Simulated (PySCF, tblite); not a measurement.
# C4H8O: changes of charge, part 2 of 3

tblite 0.8.0 and PySCF 2.14.0. Atoms count from 0.

### 9 Infrared spectrum with GFN2-xTB

What the job is given:

```
{"job": {"kind": "ir", "xc": "GFN2-xTB", "basis": "xTB"}, "charge": 1, "multiplicity": 2}
C     -1.799069    -0.162846     0.612571
C     -0.347213    -0.509788     0.686828
C      0.550567     0.707907     0.238392
C      1.774246     0.207289    -0.456711
O      0.237348     1.819801     0.450017
H     -2.357125    -1.041340     0.967132
H     -2.053493     0.703159     1.219533
H     -2.156685    -0.008618    -0.408121
H     -0.099571    -1.392224     0.097345
H     -0.003350    -0.642901     1.720546
H      2.148344    -0.725037    -0.040351
H      1.523640     0.041586    -1.507904
H      2.534656     0.989709    -0.396590
```

The program printed:

```text
mode    cm-1     km/mol
  1      49.2      1.39
  2     126.5      0.87
  3     228.0      6.72
  4     256.9      5.08
  5     354.5      7.78
  6     469.3     17.19
  7     525.9      5.19
  8     679.9     11.38
  9     766.4      8.78
 10     888.1     26.39
 11     904.2     12.85
 12     956.3     11.44
 13    1000.9     17.82
 14    1012.6     56.01
 15    1083.0     47.02
 16    1154.6      6.13
 17    1175.8     26.86
 18    1279.6     57.05
 19    1312.9     54.43
 20    1324.4    265.19
 21    1353.9     52.43
 22    1382.1     14.31
 23    1390.6     25.85
 24    1433.0     20.58
 25    1849.5    206.20
 26    2889.3    128.32
 27    2913.6     41.53
 28    2981.2     42.26
 29    2987.4    117.12
 30    2990.6     10.58
 31    3009.9      4.85
 32    3047.6      9.70
 33    3056.6      5.49
ZPE 280.129  H(298)-E 300.263  G(298)-E 200.659 kJ/mol  S 334.08 J/(mol K)
```

The strongest bands and the atoms that carry them (share of the mass-weighted mode):

```csv
cm⁻¹,km/mol,atoms
1013,56.0,"H8 26 %, H5 14 %, H10 13 %"
1280,57.0,"H5 31 %, H6 25 %, H8 25 %"
1313,54.4,"H11 28 %, H12 26 %, H10 18 %"
1324,265.2,"H7 40 %, H5 27 %"
1354,52.4,"H11 35 %, H12 34 %, H10 20 %"
1850,206.2,"C2 59 %, O4 40 %"
2889,128.3,H5 88 %
2987,117.1,"H7 53 %, H12 36 %"
```

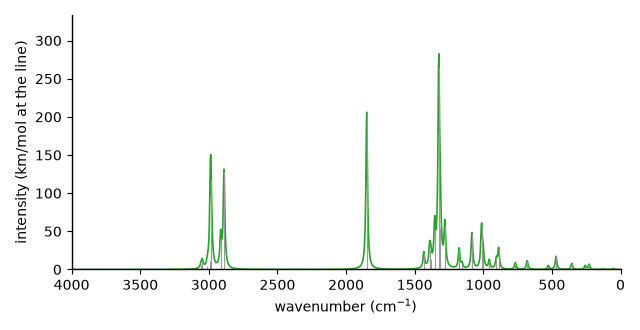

The infrared spectrum from these modes, unscaled. Lines are broadened to a width of 14 cm⁻¹ (Lorentzian).

### 10 Optimising the geometry at PBE0-D3(BJ)/def2-SVP

This step treats C₄H₈O+ (doublet), labelled `CCC(C)=[O+]` (the label fixes atoms and charge, not where charge and spin sit).

The job, as its differences from that of step 9:

```diff
@@ -1,2 +1,2 @@
-{"job": {"kind": "ir", "xc": "GFN2-xTB", "basis": "xTB"}, "charge": 1, "multiplicity": 2}
+{"job": {"xc": "PBE0", "basis": "def2-SVP", "d3": "d3bj", "grid": 1, "kind": "geom"}, "charge": 1, "multiplicity": 2}
 C     -1.799069    -0.162846     0.612571
```

The program printed:

```text
step   0  E = -231.68477300  max force = 0.029401
step   1  E = -231.68971152  max force = 0.011190
step   2  E = -231.69044630  max force = 0.005519
step   3  E = -231.69071628  max force = 0.002595
step   4  E = -231.69081941  max force = 0.001888
step   5  E = -231.69086347  max force = 0.002200
step   6  E = -231.69087532  max force = 0.000812
step   7  E = -231.69087888  max force = 0.000172
optimisation converged
```

Run time: 50 s. Hardware: 1 thread of Arm Neoverse V1, shared host.

Step by step:

```
step  energy from step 0 (eV)  largest force component (eV/Å)
   0                   0.0000                          1.5119
   1                  -0.1344                          0.5754
   2                  -0.1544                          0.2838
   3                  -0.1617                          0.1334
   4                  -0.1645                          0.0971
   5                  -0.1657                          0.1131
   6                  -0.1661                          0.0418
   7                  -0.1661                          0.0088
```

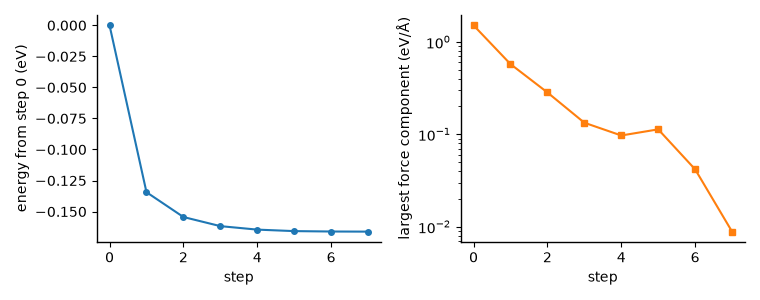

Energy and largest force along the relaxation.

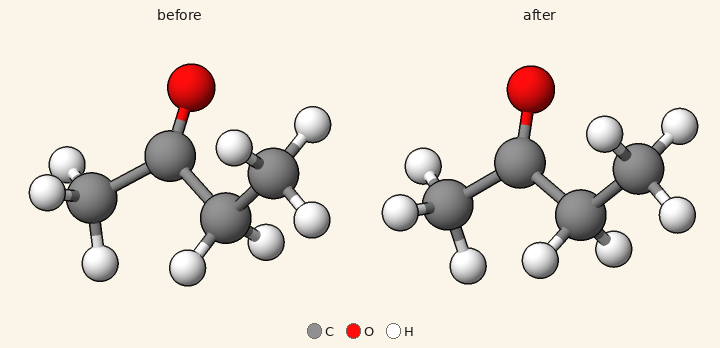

Before and after, at one scale.

Close pairs (by a distance rule), those that changed most:

```
  bond  before (Å)  after (Å)  change (Å)
 C1–C2       1.578      1.540      -0.038
 C2–O4       1.174      1.198      +0.024
 C1–H8       1.090      1.104      +0.015
 C2–C3       1.494      1.508      +0.014
 C1–H9       1.098      1.110      +0.012
C3–H10       1.087      1.099      +0.012
C3–H11       1.093      1.105      +0.011
 C0–C1       1.495      1.506      +0.011
```

The next job starts from the end point, and lists it.

```csv
at the end point,value
point group (found at 0.08 Å tolerance),C1
"rotational constants (GHz, main isotopes)","9.818, 3.490, 2.725"
⟨S²⟩,0.757
```

### 11 Harmonic vibrations (C₄H₈O+ (doublet), CCC(C)=[O+]): PBE0-D3(BJ)/def2-SVP

What the job is given:

```
{"job": {"xc": "PBE0", "basis": "def2-SVP", "d3": "d3bj", "grid": 2, "kind": "hessian"}, "charge": 1, "multiplicity": 2}
C     -1.889474    -0.073861     0.701891
C     -0.447229    -0.486521     0.571903
C      0.546855     0.584873     0.085451
C      1.918075     0.166448    -0.381558
O      0.217334     1.736860     0.085731
H     -2.454356    -0.948580     1.059392
H     -2.028213     0.738095     1.428423
H     -2.322570     0.224660    -0.263100
H     -0.278834    -1.330799    -0.119797
H      0.016288    -0.764252     1.541076
H      2.259684    -0.667681     0.247676
H      1.780901    -0.191755    -1.417580
H      2.613602     1.014088    -0.365972
```

The program printed:

```text
coarse grid: 10392 points
cycle   1  E = -231.5427409884  dE =  7.582e-01  |g| = 4.671e-01  |ddm| = 2.472e+00
cycle   2  E = -231.1724867823  dE =  3.703e-01  |g| = 1.082e+00  |ddm| = 1.111e+00
cycle   3  E = -231.6433744153  dE = -4.709e-01  |g| = 9.813e-02  |ddm| = 7.854e-01
cycle   4  E = -231.6475540557  dE = -4.180e-03  |g| = 7.274e-02  |ddm| = 1.572e-01
cycle   5  E = -231.6501021290  dE = -2.548e-03  |g| = 1.840e-02  |ddm| = 7.596e-02
cycle   6  E = -231.6503881774  dE = -2.860e-04  |g| = 7.582e-03  |ddm| = 3.602e-02
cycle   7  E = -231.6504399601  dE = -5.178e-05  |g| = 2.618e-03  |ddm| = 1.646e-02
cycle   8  E = -231.6504468690  dE = -6.909e-06  |g| = 5.261e-04  |ddm| = 5.811e-03
final grid: 99016 points
cycle   9  E = -231.6908627142  dE = -1.173e-05  |g| = 7.143e-03  |ddm| = 1.504e-02
cycle  10  E = -231.6907965221  dE =  6.619e-05  |g| = 1.467e-02  |ddm| = 1.532e-02
cycle  11  E = -231.6908860822  dE = -8.956e-05  |g| = 1.460e-03  |ddm| = 1.055e-02
cycle  12  E = -231.6908871599  dE = -1.078e-06  |g| = 2.860e-04  |ddm| = 1.321e-03
cycle  13  E = -231.6908872654  dE = -1.054e-07  |g| = 1.800e-04  |ddm| = 6.482e-04
cycle  14  E = -231.6908872967  dE = -3.129e-08  |g| = 5.644e-05  |ddm| = 3.796e-04
cycle  15  E = -231.6908873004  dE = -3.732e-09  |g| = 1.364e-05  |ddm| = 1.477e-04
cycle  16  E = -231.6908873006  dE = -1.974e-10  |g| = 7.748e-06  |ddm| = 2.692e-05
cycle  17  E = -231.6908873006  dE = -5.639e-11  |g| = 3.358e-06  |ddm| = 1.157e-05
converged SCF energy = -231.6908873006

mode    cm-1
  1      66.6
  2     120.3
  3     228.0
  4     242.7
  5     354.1
  6     427.4
  7     476.2
  8     667.8
  9     732.0
 10     918.6
 11     952.3
 12     972.3
 13    1003.0
 14    1057.5
 15    1103.4
 16    1230.3
 17    1258.4
 18    1305.1
 19    1377.6
 20    1392.7
 21    1406.0
 22    1427.8
 23    1437.4
 24    1464.7
 25    1682.0
 26    3031.8
 27    3057.2
 28    3073.3
 29    3111.8
 30    3169.5
 31    3170.8
 32    3194.2
 33    3228.3
ZPE 289.143  H(298)-E 309.379  G(298)-E 209.588 kJ/mol  S 334.70 J/(mol K)
```

Wall time 6.1 min (1 thread of Arm Neoverse V1, shared host); peak memory 1.8 GiB.

Zero-point energy 289.14 kJ/mol (xTB gave 280.13).

### 12 Single point (C4H8O): wB97X-D3(BJ)/ma-def2-TZVP

Geometry: PBE0-D3(BJ)/def2-SVP, that of another charge or spin state.

The job, as its differences from that of step 11:

```diff
@@ -1,2 +1,2 @@
-{"job": {"xc": "PBE0", "basis": "def2-SVP", "d3": "d3bj", "grid": 2, "kind": "hessian"}, "charge": 1, "multiplicity": 2}
+{"job": {"kind": "sp", "xc": "wB97X", "basis": "ma-def2-TZVP", "d3": "d3bj", "grid": 2}, "charge": 0, "multiplicity": 1}
 C     -1.889474    -0.073861     0.701891
```

The program printed:

```text
coarse grid: 10392 points
cycle   1  E = -232.5266125764  dE =  6.694e-01  |g| = 8.217e-01  |ddm| = 2.449e+00
cycle   2  E = -232.4115543338  dE =  1.151e-01  |g| = 1.213e+00  |ddm| = 1.586e+00
cycle   3  E = -232.6655115622  dE = -2.540e-01  |g| = 4.572e-02  |ddm| = 1.005e+00
cycle   4  E = -232.6661128211  dE = -6.013e-04  |g| = 2.403e-02  |ddm| = 9.456e-02
cycle   5  E = -232.6662690904  dE = -1.563e-04  |g| = 6.302e-03  |ddm| = 3.643e-02
cycle   6  E = -232.6662850895  dE = -1.600e-05  |g| = 1.849e-03  |ddm| = 1.465e-02
cycle   7  E = -232.6662868817  dE = -1.792e-06  |g| = 6.905e-04  |ddm| = 6.611e-03
final grid: 99016 points
cycle   8  E = -232.6561734462  dE = -4.243e-05  |g| = 5.039e-03  |ddm| = 5.067e-02
cycle   9  E = -232.6561716019  dE =  1.844e-06  |g| = 6.188e-03  |ddm| = 7.099e-03
cycle  10  E = -232.6561779526  dE = -6.351e-06  |g| = 4.934e-04  |ddm| = 3.619e-03
cycle  11  E = -232.6561779958  dE = -4.314e-08  |g| = 1.888e-04  |ddm| = 5.516e-04
cycle  12  E = -232.6561780049  dE = -9.113e-09  |g| = 1.967e-05  |ddm| = 2.165e-04
converged SCF energy = -232.6561780049
```

Wall time 10 s (1 thread of Arm Neoverse V1, shared host); peak memory 0.71 GiB.

### 13 Single point (C₄H₈O+ (doublet), CCC(C)=[O+]): wB97X-D3(BJ)/ma-def2-TZVP

Geometry: PBE0-D3(BJ)/def2-SVP.

The job, as its differences from that of step 12:

```diff
@@ -1,2 +1,2 @@
-{"job": {"kind": "sp", "xc": "wB97X", "basis": "ma-def2-TZVP", "d3": "d3bj", "grid": 2}, "charge": 0, "multiplicity": 1}
+{"job": {"kind": "sp", "xc": "wB97X", "basis": "ma-def2-TZVP", "d3": "d3bj", "grid": 2}, "charge": 1, "multiplicity": 2}
 C     -1.889474    -0.073861     0.701891
```

The program printed:

```text
final grid: 99016 points
cycle   1  E = -232.2363013233  dE = -7.042e-03  |g| = 4.667e-01  |ddm| = 5.885e-01
cycle   2  E = -232.1792776127  dE =  5.702e-02  |g| = 6.090e-01  |ddm| = 5.076e-01
cycle   3  E = -232.3087188009  dE = -1.294e-01  |g| = 6.195e-02  |ddm| = 3.137e-01
cycle   4  E = -232.3106990123  dE = -1.980e-03  |g| = 1.529e-02  |ddm| = 4.749e-02
cycle   5  E = -232.3111217040  dE = -4.227e-04  |g| = 8.501e-03  |ddm| = 2.519e-02
cycle   6  E = -232.3113041826  dE = -1.825e-04  |g| = 4.321e-03  |ddm| = 1.807e-02
cycle   7  E = -232.3113671349  dE = -6.295e-05  |g| = 1.378e-03  |ddm| = 1.372e-02
cycle   8  E = -232.3113735662  dE = -6.431e-06  |g| = 5.132e-04  |ddm| = 4.764e-03
cycle   9  E = -232.3113741255  dE = -5.594e-07  |g| = 1.842e-04  |ddm| = 1.230e-03
cycle  10  E = -232.3113742158  dE = -9.030e-08  |g| = 9.748e-05  |ddm| = 4.308e-04
cycle  11  E = -232.3113742353  dE = -1.950e-08  |g| = 3.859e-05  |ddm| = 2.002e-04
cycle  12  E = -232.3113742383  dE = -3.004e-09  |g| = 2.529e-05  |ddm| = 8.858e-05
converged SCF energy = -232.3113742383
```

Run time: 27 s. Hardware: 1 thread of Arm Neoverse V1, shared host; peak memory 0.81 GiB.

### 14 Single point (C₄H₈O): wB97X-D3(BJ)/ma-def2-TZVP in acetonitrile

Geometry: PBE0-D3(BJ)/def2-SVP.

What the job is given:

```
{"job": {"kind": "sp", "xc": "wB97X", "basis": "ma-def2-TZVP", "d3": "d3bj", "grid": 2, "solvent": "acetonitrile"}, "charge": 0, "multiplicity": 1}
C     -1.846548    -0.139527     0.748374
C     -0.409881    -0.546371     0.491885
C      0.478746     0.606420     0.070095
C      1.888944     0.254674    -0.339305
O      0.077808     1.745312     0.056319
H     -2.448296    -0.996667     1.083179
H     -1.898017     0.645347     1.516078
H     -2.306885     0.272378    -0.161397
H     -0.336723    -1.335842    -0.277288
H      0.048772    -0.992353     1.393687
H      2.362562    -0.419639     0.390411
H      1.868549    -0.278965    -1.303555
H      2.482041     1.170958    -0.450339
```

The program printed:

```text
final grid: 99016 points
cycle   1  E = -232.6689858736  dE = -1.274e-03  |g| = 3.910e-02  |ddm| = 3.393e-01
cycle   2  E = -232.6689849096  dE =  9.640e-07  |g| = 4.619e-02  |ddm| = 1.165e-01
cycle   3  E = -232.6693416801  dE = -3.568e-04  |g| = 4.450e-03  |ddm| = 2.740e-02
cycle   4  E = -232.6693550212  dE = -1.334e-05  |g| = 1.089e-03  |ddm| = 3.202e-02
cycle   5  E = -232.6693556858  dE = -6.647e-07  |g| = 3.871e-04  |ddm| = 5.198e-03
cycle   6  E = -232.6693557427  dE = -5.688e-08  |g| = 9.454e-05  |ddm| = 1.382e-03
cycle   7  E = -232.6693557486  dE = -5.867e-09  |g| = 2.011e-05  |ddm| = 9.961e-04
converged SCF energy = -232.6693557486
```

Wall time 12 s (1 thread of Arm Neoverse V1, shared host); peak memory 0.81 GiB.

### 15 Single point (C₄H₈O+ (doublet), CCC(C)=[O+]): wB97X-D3(BJ)/ma-def2-TZVP in acetonitrile

Geometry: PBE0-D3(BJ)/def2-SVP.

What the job is given:

```
{"job": {"kind": "sp", "xc": "wB97X", "basis": "ma-def2-TZVP", "d3": "d3bj", "grid": 2, "solvent": "acetonitrile"}, "charge": 1, "multiplicity": 2}
C     -1.889474    -0.073861     0.701891
C     -0.447229    -0.486521     0.571903
C      0.546855     0.584873     0.085451
C      1.918075     0.166448    -0.381558
O      0.217334     1.736860     0.085731
H     -2.454356    -0.948580     1.059392
H     -2.028213     0.738095     1.428423
H     -2.322570     0.224660    -0.263100
H     -0.278834    -1.330799    -0.119797
H      0.016288    -0.764252     1.541076
H      2.259684    -0.667681     0.247676
H      1.780901    -0.191755    -1.417580
H      2.613602     1.014088    -0.365972
```

The program printed:

```text
final grid: 99016 points
cycle   1  E = -232.4049638581  dE = -9.999e-04  |g| = 2.205e-02  |ddm| = 1.688e-01
cycle   2  E = -232.4049508284  dE =  1.303e-05  |g| = 2.630e-02  |ddm| = 5.141e-02
cycle   3  E = -232.4051966887  dE = -2.459e-04  |g| = 2.545e-03  |ddm| = 1.289e-02
cycle   4  E = -232.4052017325  dE = -5.044e-06  |g| = 9.664e-04  |ddm| = 8.128e-03
cycle   5  E = -232.4052026585  dE = -9.260e-07  |g| = 1.831e-04  |ddm| = 3.557e-03
cycle   6  E = -232.4052027129  dE = -5.442e-08  |g| = 8.139e-05  |ddm| = 4.255e-04
cycle   7  E = -232.4052027283  dE = -1.540e-08  |g| = 4.212e-05  |ddm| = 2.124e-04
cycle   8  E = -232.4052027339  dE = -5.530e-09  |g| = 1.739e-05  |ddm| = 1.148e-04
converged SCF energy = -232.4052027339
```

Wall time 18 s (1 thread of Arm Neoverse V1, shared host); peak memory 0.79 GiB.

### 16 Changes of charge: wB97X-D3(BJ)/ma-def2-TZVP

This step combines the energies above: geometries from PBE0-D3(BJ)/def2-SVP, zero-point and thermal terms from PBE0-D3(BJ)/def2-SVP.

What the job is given:

```
{"job": {"kind": "rx", "dirs": [1], "geom": {"xc": "PBE0", "basis": "def2-SVP", "d3": "d3bj", "grid": 1}, "hess": 1, "level": {"xc": "wB97X", "basis": "ma-def2-TZVP", "d3": "d3bj", "solvents": ["acetonitrile"]}}, "charge": 0, "multiplicity": 1}
C     -1.846548    -0.139527     0.748374
C     -0.409881    -0.546371     0.491885
C      0.478746     0.606420     0.070095
C      1.888944     0.254674    -0.339305
O      0.077808     1.745312     0.056319
H     -2.448296    -0.996667     1.083179
H     -1.898017     0.645347     1.516078
H     -2.306885     0.272378    -0.161397
H     -0.336723    -1.335842    -0.277288
H      0.048772    -0.992353     1.393687
H      2.362562    -0.419639     0.390411
H      1.868549    -0.278965    -1.303555
H      2.482041     1.170958    -0.450339
```

Output (the driver's rows laid out field by field):

```text
ionisation and electron attachment, wB97X-D3(BJ)/ma-def2-TZVP // PBE0-D3(BJ)/def2-SVP

row 1
  change                  oxidation
  charge                  1
  multiplicity            2
  vertical_ev             9.5987
  vertical_s2             0.757
  formula                 C4H8O
  smiles                  CCC(C)=[O+]
  kept                    yes
  pieces                  1
  point_group             C1
  adiabatic_electronic_ev 9.5028
  adiabatic_ev            9.4359
  free_energy_ev          9.4174
  s2                      0.757
  bonds_moved             1 2 1.515 1.54; 2 4 1.207 1.198; 0 1 1.515 1.506
  spin_on                 4 O 0.763; 1 C 0.154; 3 C 0.126
  charge_moved            4 O 0.438
  vertical_back_ev        9.3826
  relaxation_parent_ev    0.1202
  relaxation_ion_ev       0.0959
  reorganisation_ev       0.2161
  solution                solvent acetonitrile, absolute_potential_v 7.1025, solvation_parent_kj -23.0, solvation_ion_kj -246.35
```

Run time: 13 min. Hardware: 1 thread of Arm Neoverse V1, shared host; peak memory 0.79 GiB.

Energy taken up on oxidation, or given off on reduction (eV; adiabatic with zero-point energy):

```csv
change,product,vertical,adiabatic,free energy,reorganisation,⟨S²⟩
oxidation (multiplicity 2),CCC(C)=[O+],9.60,9.44,9.42,0.22,0.76
```

On oxidation to multiplicity 2 charge changes most on O4 (+0.44 e); the spin sits on O4 (0.76), C1 (0.15), C3 (0.13); the bond C1–C2 goes from 1.515 to 1.540 Å; the absolute potential is 7.10 V in acetonitrile.

### 17 Single point (C4H8O): wB97X-D3(BJ)/aug-cc-pVDZ

Geometry: PBE0-D3(BJ)/def2-SVP.

The job, as its differences from that of step 16:

```diff
@@ -1,2 +1,2 @@
-{"job": {"kind": "rx", "dirs": [1], "geom": {"xc": "PBE0", "basis": "def2-SVP", "d3": "d3bj", "grid": 1}, "hess": 1, "level": {"xc": "wB97X", "basis": "ma-def2-TZVP", "d3": "d3bj", "solvents": ["acetonitrile"]}}, "charge": 0, "multiplicity": 1}
+{"job": {"kind": "sp", "xc": "wB97X", "basis": "aug-cc-pVDZ", "d3": "d3bj", "grid": 2}, "charge": 0, "multiplicity": 1}
 C     -1.846548    -0.139527     0.748374
```

The program printed:

```text
coarse grid: 10392 points
cycle   1  E = -232.4554095674  dE =  6.885e-01  |g| = 7.813e-01  |ddm| = 8.101e+00
cycle   2  E = -232.3459607390  dE =  1.094e-01  |g| = 1.156e+00  |ddm| = 2.456e+00
cycle   3  E = -232.5887712618  dE = -2.428e-01  |g| = 4.455e-02  |ddm| = 1.417e+00
cycle   4  E = -232.5893819308  dE = -6.107e-04  |g| = 2.343e-02  |ddm| = 1.833e-01
cycle   5  E = -232.5895408846  dE = -1.590e-04  |g| = 6.069e-03  |ddm| = 7.358e-02
cycle   6  E = -232.5895564422  dE = -1.556e-05  |g| = 1.761e-03  |ddm| = 2.300e-02
cycle   7  E = -232.5895581098  dE = -1.668e-06  |g| = 5.725e-04  |ddm| = 8.481e-03
final grid: 99016 points
cycle   8  E = -232.5999831140  dE = -1.737e-05  |g| = 5.185e-03  |ddm| = 1.369e-01
cycle   9  E = -232.5999806492  dE =  2.465e-06  |g| = 6.635e-03  |ddm| = 2.212e-02
cycle  10  E = -232.5999887015  dE = -8.052e-06  |g| = 4.911e-04  |ddm| = 8.346e-03
cycle  11  E = -232.5999887541  dE = -5.261e-08  |g| = 1.115e-04  |ddm| = 1.299e-03
cycle  12  E = -232.5999887587  dE = -4.602e-09  |g| = 1.750e-05  |ddm| = 5.652e-04
converged SCF energy = -232.5999887587
```

Wall time 7.8 s (1 thread of Arm Neoverse V1, shared host); peak memory 0.67 GiB.

### 18 Single point (C₄H₈O+ (doublet)): wB97X-D3(BJ)/aug-cc-pVDZ

Geometry: PBE0-D3(BJ)/def2-SVP, that of another charge or spin state.

The job, as its differences from that of step 17:

```diff
@@ -1,2 +1,2 @@
-{"job": {"kind": "sp", "xc": "wB97X", "basis": "aug-cc-pVDZ", "d3": "d3bj", "grid": 2}, "charge": 0, "multiplicity": 1}
+{"job": {"kind": "sp", "xc": "wB97X", "basis": "aug-cc-pVDZ", "d3": "d3bj", "grid": 2}, "charge": 1, "multiplicity": 2}
 C     -1.846548    -0.139527     0.748374
```

The program printed:

```text
final grid: 99016 points
cycle   1  E = -232.1690279395  dE = -6.462e-03  |g| = 4.536e-01  |ddm| = 1.303e+00
cycle   2  E = -232.1070367122  dE =  6.199e-02  |g| = 6.062e-01  |ddm| = 1.301e+00
cycle   3  E = -232.2452017493  dE = -1.382e-01  |g| = 5.669e-02  |ddm| = 7.391e-01
cycle   4  E = -232.2470375553  dE = -1.836e-03  |g| = 1.564e-02  |ddm| = 1.408e-01
cycle   5  E = -232.2474950267  dE = -4.575e-04  |g| = 8.351e-03  |ddm| = 5.791e-02
cycle   6  E = -232.2476952892  dE = -2.003e-04  |g| = 4.318e-03  |ddm| = 4.412e-02
cycle   7  E = -232.2477642531  dE = -6.896e-05  |g| = 1.326e-03  |ddm| = 3.634e-02
cycle   8  E = -232.2477698086  dE = -5.556e-06  |g| = 4.795e-04  |ddm| = 9.997e-03
cycle   9  E = -232.2477703450  dE = -5.364e-07  |g| = 1.731e-04  |ddm| = 2.840e-03
cycle  10  E = -232.2477704410  dE = -9.599e-08  |g| = 8.235e-05  |ddm| = 1.247e-03
cycle  11  E = -232.2477704573  dE = -1.631e-08  |g| = 3.070e-05  |ddm| = 4.804e-04
cycle  12  E = -232.2477704595  dE = -2.278e-09  |g| = 1.924e-05  |ddm| = 1.818e-04
converged SCF energy = -232.2477704595
```

Run time: 19 s. Hardware: 1 thread of Arm Neoverse V1, shared host; peak memory 0.72 GiB.

### 19 Single point (C4H8O): wB97X-D3(BJ)/aug-cc-pVDZ

Geometry: PBE0-D3(BJ)/def2-SVP, that of another charge or spin state.

What the job is given:

```
{"job": {"kind": "sp", "xc": "wB97X", "basis": "aug-cc-pVDZ", "d3": "d3bj", "grid": 2}, "charge": 0, "multiplicity": 1}
C     -1.889474    -0.073861     0.701891
C     -0.447229    -0.486521     0.571903
C      0.546855     0.584873     0.085451
C      1.918075     0.166448    -0.381558
O      0.217334     1.736860     0.085731
H     -2.454356    -0.948580     1.059392
H     -2.028213     0.738095     1.428423
H     -2.322570     0.224660    -0.263100
H     -0.278834    -1.330799    -0.119797
H      0.016288    -0.764252     1.541076
H      2.259684    -0.667681     0.247676
H      1.780901    -0.191755    -1.417580
H      2.613602     1.014088    -0.365972
```

The program printed:

```text
coarse grid: 10392 points
cycle   1  E = -232.4497109090  dE =  6.972e-01  |g| = 7.876e-01  |ddm| = 8.055e+00
cycle   2  E = -232.3437389121  dE =  1.060e-01  |g| = 1.153e+00  |ddm| = 2.463e+00
cycle   3  E = -232.5845793892  dE = -2.408e-01  |g| = 4.214e-02  |ddm| = 1.407e+00
cycle   4  E = -232.5851550562  dE = -5.757e-04  |g| = 2.189e-02  |ddm| = 1.730e-01
cycle   5  E = -232.5852950564  dE = -1.400e-04  |g| = 5.983e-03  |ddm| = 7.026e-02
cycle   6  E = -232.5853096899  dE = -1.463e-05  |g| = 1.728e-03  |ddm| = 2.231e-02
cycle   7  E = -232.5853112403  dE = -1.550e-06  |g| = 6.175e-04  |ddm| = 8.188e-03
final grid: 99016 points
cycle   8  E = -232.5955235397  dE = -1.782e-05  |g| = 5.259e-03  |ddm| = 1.433e-01
cycle   9  E = -232.5955212703  dE =  2.269e-06  |g| = 6.650e-03  |ddm| = 2.233e-02
cycle  10  E = -232.5955293037  dE = -8.033e-06  |g| = 4.929e-04  |ddm| = 8.389e-03
cycle  11  E = -232.5955293573  dE = -5.357e-08  |g| = 1.179e-04  |ddm| = 1.311e-03
cycle  12  E = -232.5955293621  dE = -4.796e-09  |g| = 1.789e-05  |ddm| = 5.927e-04
converged SCF energy = -232.5955293621
```

Wall time 8 s (1 thread of Arm Neoverse V1, shared host); peak memory 0.64 GiB.

(Continued in part 3 of 3.)
